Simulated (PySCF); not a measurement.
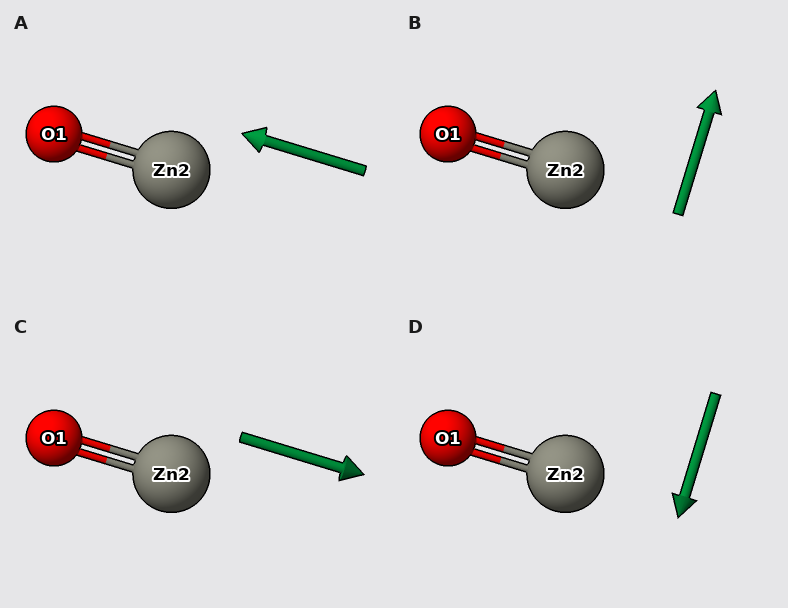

The same molecule four times, each with an arrow. The geometry was computed by an optimisation with PBE0-D3(BJ)/def2-TZVP. No frequency run is at hand to confirm it as a minimum. Level of theory: PBE0/pcSseg-2, gas phase (PySCF 2.14.0).

Which arrow points along the dipole moment, from the negative to the positive end?

Answer. C. The dipole moment is 6.11 D; it points from the side of O1 to the side of Zn2 (the outermost atoms at the two ends).

Run time: the PBE0/pcSseg-2 NMR shielding run behind this (2 atoms in its input) took 4.9 s on one thread of Intel Xeon Platinum 8488C, with a peak memory of 0.4 GiB. The host was shared with other jobs.
